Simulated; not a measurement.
```
CELL_PARAMETERS angstrom
4.92200 0.00000 0.00000
2.46100 4.26258 0.00000
0.00000 0.00000 16.00000
ATOMIC_POSITIONS crystal
C 0.00000 0.00000 0.50000
C 0.00000 0.50000 0.50000
C 0.50000 0.00000 0.50000
C 0.50000 0.50000 0.50000
C 0.16667 0.16667 0.50000
C 0.16667 0.66667 0.50000
C 0.66667 0.16667 0.50000
C 0.66667 0.66667 0.50000
```

Level of theory: DFT PBE, scalar-relativistic, plane waves, PAW.

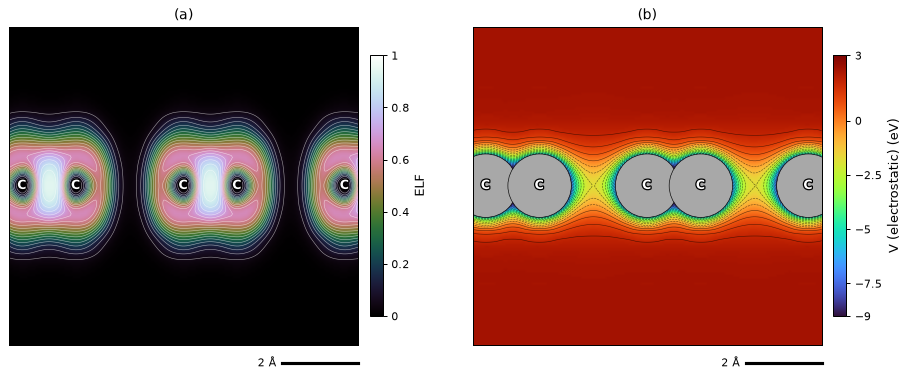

C. (a) electron localisation function; (b) electrostatic potential energy of an electron on the (11̄0) plane of the calculation cell, a cut from vacuum to vacuum. Grey discs cover the atomic cores in the potential map.

In a PAW calculation such maps are meaningful between the atoms, not at the nuclei.

**What do the fields say about this system?**

- Atoms in the plane: C.
- C–C (1.42 Å): the ELF peaks at about 0.95 between the atoms.
- Outside the cores the potential energy rises away from the atoms and is highest in the vacuum; its zero is arbitrary.

Run time: the PBE single point behind this (8 atoms in its input) took 9.6 s of wall time on 8 threads of Arm Neoverse V1, with a peak memory of 0.9 GiB. The host was shared, so the time is rough. The program was a development build.
